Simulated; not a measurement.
# Layer-resolved density of states of Br/Ag(111)

The density of states of Br/Ag(111), projected onto the atoms of each layer (PBE, 6 × 6 k-points in the plane). Symbols along the top name the layers, the dashed line is the Fermi level. The brightest or darkest 1 % of values share one colour.

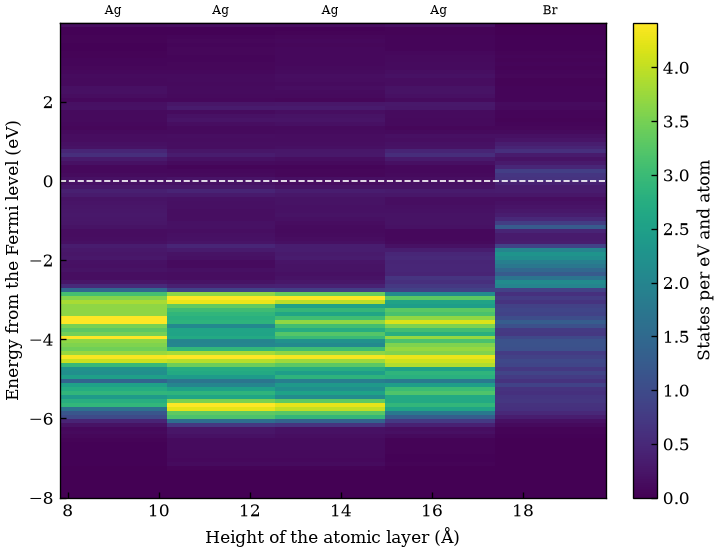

The filled Br states in this window gather around −2.2 eV: 41 % of them lie within 0.75 eV of it. Within 1 eV of the Fermi level the Br layer at 18.6 Å has the most states, 0.39 per eV and atom, and the Ag layer at 13.8 Å the fewest, 0.19. There is one Br atom to 14.5 Å² of surface. Br sits on the upper face alone, in fcc hollows; whether it would rather sit elsewhere isn't told here. The lower face is bare.

Values given without a source come from calculations.

The run (relaxation of atoms and DOS, PBE, Ag8Br, 18 atoms, k-mesh 6×6×1, cutoff 420 eV) took 6.4 min on 4 threads of Intel Xeon Platinum 8259CL at 2.50GHz (Skylake/Cascade Lake), shared host.
